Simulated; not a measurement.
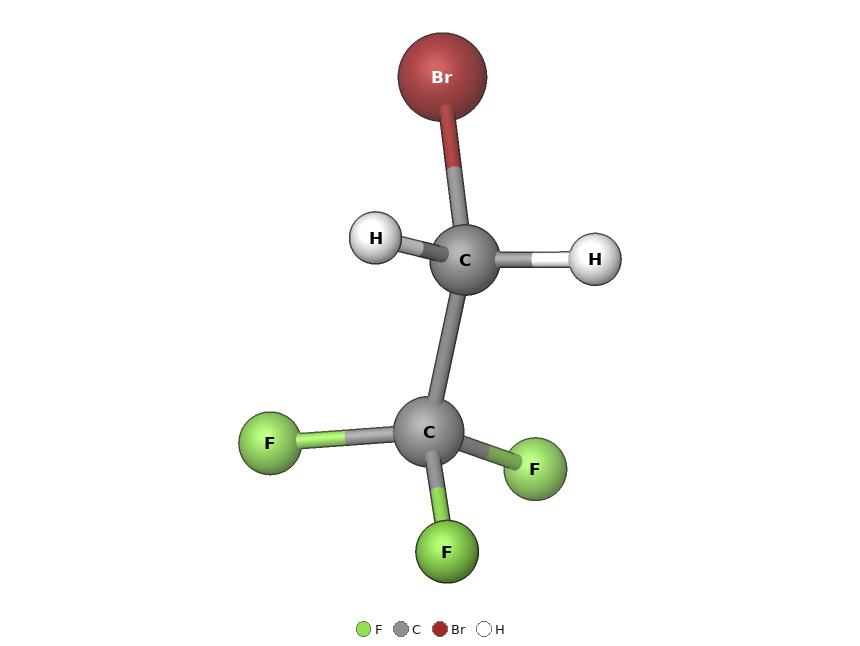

The picture shows the input geometry.

Input:

```yaml
crystal:
  periodic: [false, false, false]
  atoms:
    - {symbol: F, position_ang: [-0.605161, -1.093759, 1.199251]}
    - {symbol: C, position_ang: [0.265514, -0.656683, 0.290994]}
    - {symbol: F, position_ang: [1.425961, -0.434133, 0.905724]}
    - {symbol: F, position_ang: [0.459252, -1.647092, -0.594060]}
    - {symbol: C, position_ang: [-0.236406, 0.558890, -0.450681]}
    - {symbol: Br, position_ang: [-0.551837, 2.050511, 0.720001]}
    - {symbol: H, position_ang: [-1.173556, 0.309337, -0.942138]}
    - {symbol: H, position_ang: [0.508435, 0.855629, -1.184994]}
basis:
  gaussian: {orbitals: def2-SVP}
hamiltonian: {xc: {name: r2SCAN}}
md: {timestep: 2 fs, n_steps: 30, ensemble: nvt_nose_hoover, temperature: 1000, initial_velocities: maxwell_boltzmann, seed: 751}
```

It was started with:

```sh
dft run in.yaml --threads 4 --pin off --events-out ev --progress --plain --max-ram 10444MiB
```

Output (its end):

```
mean field -80282.28816730 eV, -2950.3196728591 hartree, gradient 1.6e-5 eV, S^2 0.000000; 1 other end points of the search recorded, 0 dependent functions left out
the calculation of the forces begins
reference -80282.28817288 eV, -2950.3196730640 hartree; 38, 38 occupied and 74, 74 virtual orbitals, 1221 factors
md step    30: t =    60.00 fs  T =   542.5 K  F+E_penalty+E_count = -80282.28816730 eV  E_kin = 0.420724 eV  conserved = -80281.92967396 eV  (29 SCF iters)
Total energy: -80282.28817288 eV, -2950.3196730640 hartree
Atom 0 at    -0.636677    -1.323895     1.184931 Å, force     0.863827     1.103656    -1.368877 eV/Å
Atom 1 at     0.168006    -0.651703     0.242040 Å, force    -0.746490    -0.993346     2.611613 eV/Å
Atom 2 at     1.201604    -0.137369     0.945328 Å, force     0.233059    -1.148827    -0.506168 eV/Å
Atom 3 at     0.602461    -1.616114    -0.584520 Å, force    -0.159896     0.933765    -0.000803 eV/Å
Atom 4 at    -0.527112     0.529624    -0.401442 Å, force     0.316132    -1.118936    -2.206879 eV/Å
Atom 5 at    -0.457237     2.032265     0.710791 Å, force    -0.583316     1.201563     0.641815 eV/Å
Atom 6 at    -1.564366     0.312771    -0.781372 Å, force     0.817255     0.060412     0.451799 eV/Å
Atom 7 at     0.149592     0.748243    -1.275413 Å, force    -0.740571    -0.038286     0.377499 eV/Å
Dipole moment:    -0.125939     0.125118    -0.408507 e Å
```

The calculation finished and met its thresholds.

Time and hardware: the run behind this (8 atoms in its input) needed 71 s of wall time on 4 threads of Intel Xeon at 2.7 GHz. The host was shared with other jobs. The program was a development build.
